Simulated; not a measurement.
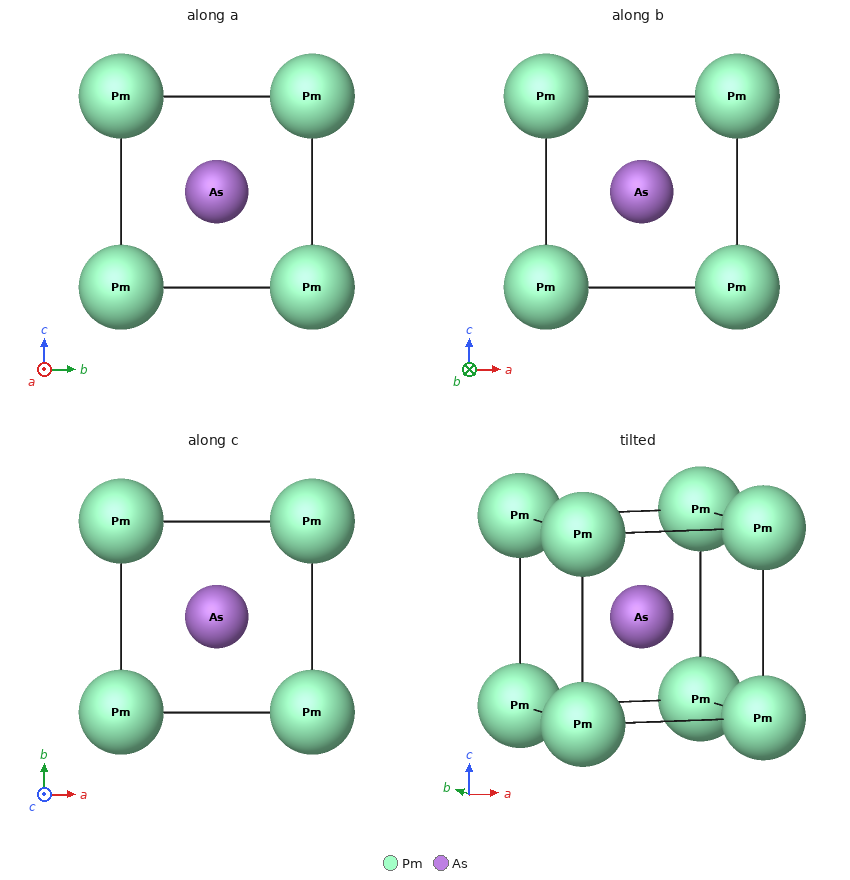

This spheres-only model is shown along the a axis, along the b axis, along the c axis and slightly off an axis. Thin lines show the conventional unit cell, with boundary atoms drawn in all their periodic places.

Lattice parameters: a = 3.619 Å, b = 3.619 Å, c = 3.619 Å, α = 90.00°, β = 90.00°, γ = 90.00°.

From the views, write a table of Wyckoff sites.

Answer. Space group Pm-3m (No. 221).
```json
{"atom": "Pm", "site": "1a", "x": "0.0000", "y": "0.0000", "z": "0.0000"}
{"atom": "As", "site": "1b", "x": "0.5000", "y": "0.5000", "z": "0.5000"}
```

Origin of the cell: a structure type filled with these elements by a generator (whether the compound takes this form wasn't checked). Earlier steps of the study, as a rule a relaxation of our own, may have changed the cell and positions, so they can lie some per cent off the listed ones. The program was used for an electronic-structure calculation on it.

The PBE single point behind this (2 atoms in its input) needed 19 s (wall time) on 2 threads of Arm Neoverse V2, with a peak memory of 0.48 GiB. The host was shared, and the program was a development build.
